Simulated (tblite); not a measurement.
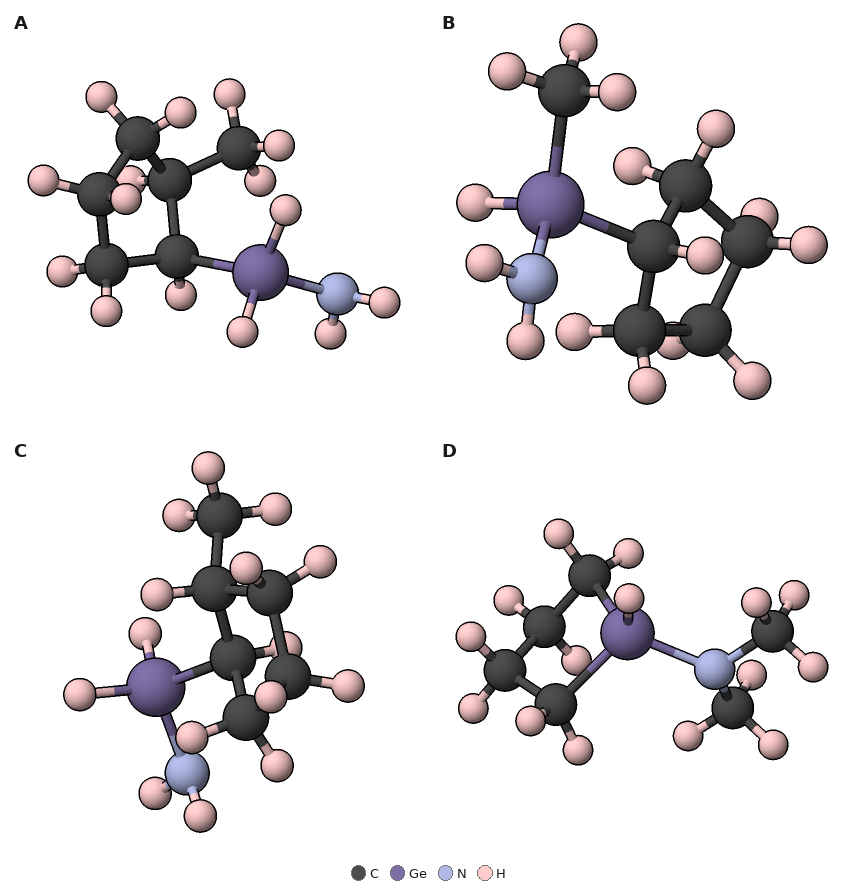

Figure made from data computed with tblite.

**Match each picture to its SMILES.**
(1) C[C@@H]1CCC[C@@H]1[GeH2][NH2]
(2) [CH3][Ge@H]([NH2])[CH]1CCCC1
(3) C[C@@H]1CCC[C@H]1[GeH2][NH2]
(4) C[N](C)[GeH]1[CH2]CC[CH2]1

A is (1), B is (2), C is (3), D is (4).

Cost: 4 timed runs behind this (inputs of 23 atoms) needed 0.99 to 1.1 s of wall time each, on one thread of Intel Xeon Platinum 8488C. The hosts were shared with other jobs, which can slow a run.
